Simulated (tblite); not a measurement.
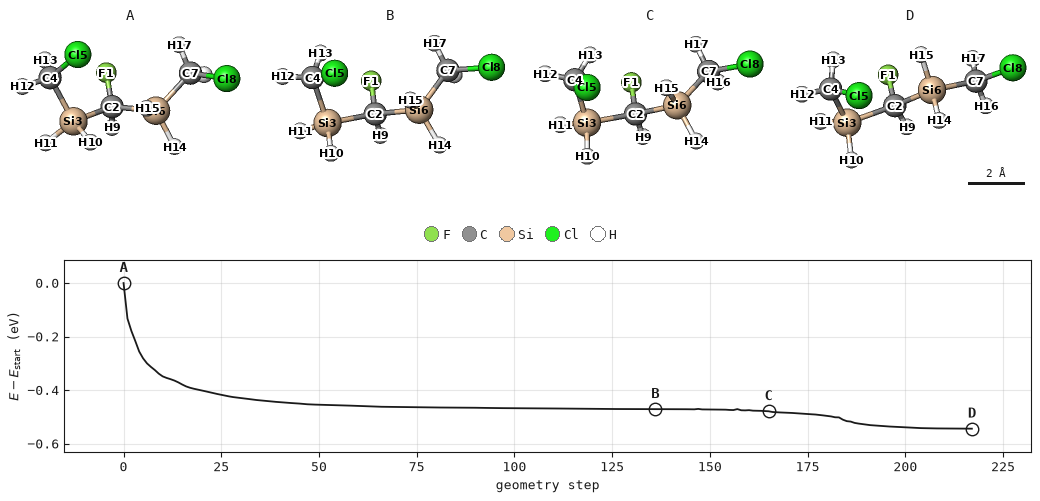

Frames of a relaxation of C$_{3}$H$_{9}$Cl$_{2}$FSi$_{2}$, marked on the history of the run. Style: ball-and-stick. Shown at a tilt.

All numbers below come from GFN2-xTB geometry optimisation, gas phase in tblite 0.8.0. 

> Describe the path.

Over 217 geometry steps the energy falls by 0.544 eV. The largest move after the best rigid fit is that of H15, 1.98 Å. By element the largest moves are H 1.98 Å, Cl 1.57 Å, Si 0.86 Å, C 0.52 Å, F 0.19 Å. Near-neighbour distances that change, for instance: Si3–Si6 2.987 → 3.320 Å, C2–Si6 1.851 → 1.926 Å, Si6–C7 1.855 → 1.912 Å, F1–C2 1.361 → 1.406 Å. Among the angles between lasting bonds that change: Si3–C2–Si6 106.7° → 119.6°, C2–Si6–C7 114.6° → 105.0°, F1–C2–Si6 114.4° → 106.4°. Among other motions, groups turn about C2–Si3 by about 50°, C2–Si6 by about 50°. From step 0 to 136: H10 moves most (0.87 Å), energy −0.471 eV. From step 136 to 165: Cl5 moves most (0.62 Å), energy −0.008 eV. From step 165 to 217: H15 moves most (1.26 Å), energy −0.065 eV.

The GFN2-xTB geometry optimisation behind this (17 atoms in its input) needed 3.7 s on one thread of Arm Neoverse N1, with a peak memory of 0.18 GiB. The host was shared with other jobs, which can slow a run.
